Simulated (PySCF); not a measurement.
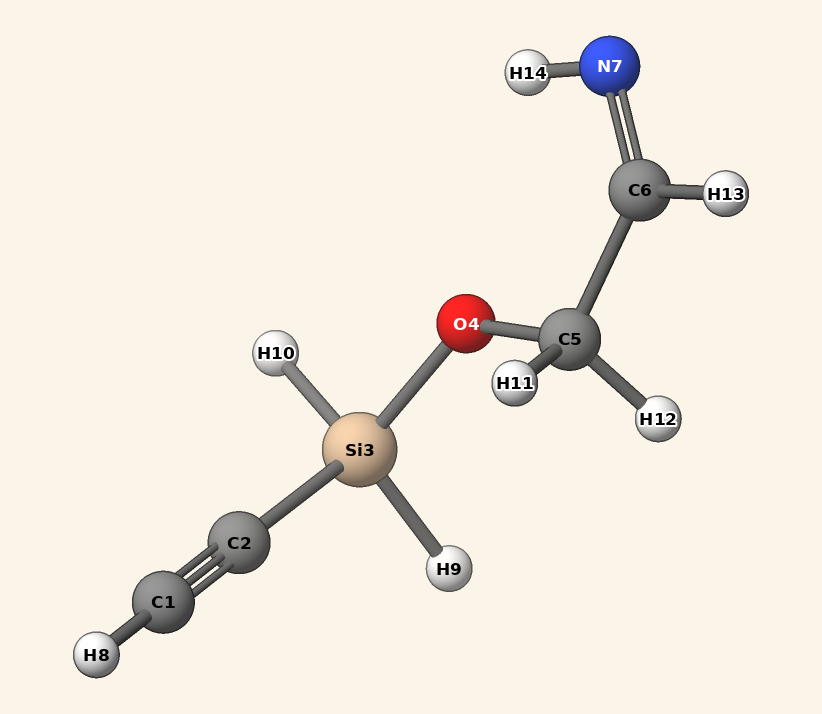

The geometry was computed by an optimisation with GFN2-xTB. No frequency run is at hand to confirm it as a minimum. Properties computed with B3LYP/pcJ-1 indirect spin-spin coupling, non-relativistic, gas phase (PySCF 2.14.0). Isotopes: 13C, 1H, 15N, 17O, 29Si.

Give the spin–spin coupling constants of these pairs, with the number of bonds between them: Si3/O4, C6/N7, N7/H14, C1/Si3, Si3/H11, Si3/H12, N7/H11, N7/H12.

```json
{"pair": "Si3, O4", "bonds apart": "1", "J (Hz)": "−26.3"}
{"pair": "C6, N7", "bonds apart": "1", "J (Hz)": "−5.8"}
{"pair": "N7, H14", "bonds apart": "1", "J (Hz)": "−52.0"}
{"pair": "C1, Si3", "bonds apart": "2", "J (Hz)": "−20.5"}
{"pair": "Si3, H11", "bonds apart": "3", "J (Hz)": "−1.7"}
{"pair": "Si3, H12", "bonds apart": "3", "J (Hz)": "−1.2"}
{"pair": "N7, H11", "bonds apart": "3", "J (Hz)": "−1.9"}
{"pair": "N7, H12", "bonds apart": "3", "J (Hz)": "−1.8"}
```

The geometry is semi-empirical. Around Si such bond lengths and angles can be off by a tenth of an ångström or more and by several degrees, and values that hang on the shape move with them.

The B3LYP/pcJ-1 indirect spin-spin coupling run behind this (14 atoms in its input) needed 2 min on one thread of Arm Neoverse N1, with a peak memory of 1.2 GiB. The host was shared with other jobs, which can slow a run.
